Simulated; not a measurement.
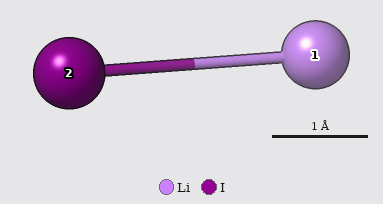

Fig. 1: The input geometry (ball-and-stick view, seen at a tilt; atoms are numbered from 1 in the order of the input). Sticks mark near contacts.

**Single-point calculation of LiI**

System: LiI.
Method: HSE06/def2-TZVP, RKS, dispersion D3(BJ)-ATM, core potentials def2-TZVP.

### The input
```yaml
crystal:
  periodic: [false, false, false]
  atoms:
    - symbol: Li
      position_ang: [-1.497070, -0.599580, -0.046520]
    - symbol: I
      position_ang: [0.460730, -0.827420, -1.890730]
basis:
  gaussian:
    orbitals: def2-TZVP
    ghost_atoms: [{symbol: Si, position_ang: [1.396120, 0.710330, 0.308930]}, {symbol: Se, position_ang: [-0.359790, 0.716670, 1.628310]}]
total_charge: 0
hamiltonian:
  xc: {name: HSE06}
  dispersion: d3bjatm
```

Run as:
```bash
dft run molecule.yaml --threads 1 --pin off --max-ram 2610MiB --events-out events.jsonl --progress --plain --runs-dir runs
```

### What the program printed
```
Functional definition: HSE06
  name "HSE06"
  parameter a = 0.25
  parameter omega = 0.11/bohr
  exchange = pbe_x - a*pbe_x_sr(omega) + a*exact_x_sr(omega)
  correlation = pbe_c
1141 factors; their error is unknown
67 factors; integrals over basis functions are off by at most 8.7e-6 eV
mean field evaluation 1: about -8306.1560 eV, gradient 1.3e1 eV
mean field evaluation 2: about -8305.8745 eV, gradient 1.9e1 eV
mean field evaluation 4: about -8306.9391 eV, gradient 1.1e0 eV
mean field evaluation 8: about -8307.2159 eV, gradient 3.6e-2 eV
mean field -8307.21593587 eV, -305.2845548099 hartree, gradient 1.9e-5 eV, S^2 0.000000; 0 other end points of the search recorded, 0 dependent functions left out
reference -8307.21597765 eV, -305.2845563453 hartree; 14, 14 occupied and 135, 135 virtual orbitals, 1141 factors
Total energy: -8307.24059517 eV, -305.2854610227 hartree
```

### Key numbers

| quantity | value |
| --- | --- |
| outcome | converged |
| total energy | −305.285461 hartree |
| SCF energy | −305.284556 hartree |
| dispersion energy | −0.000905 hartree |
| basis functions | 149 |
| SCF solution under orbital rotations | stable |
| hardware | 1 thread of Intel Xeon @ 2.70GHz, 189 GiB of memory available, shared host |
| wall time | 3.3 s |
| peak memory | 0.24 GiB |
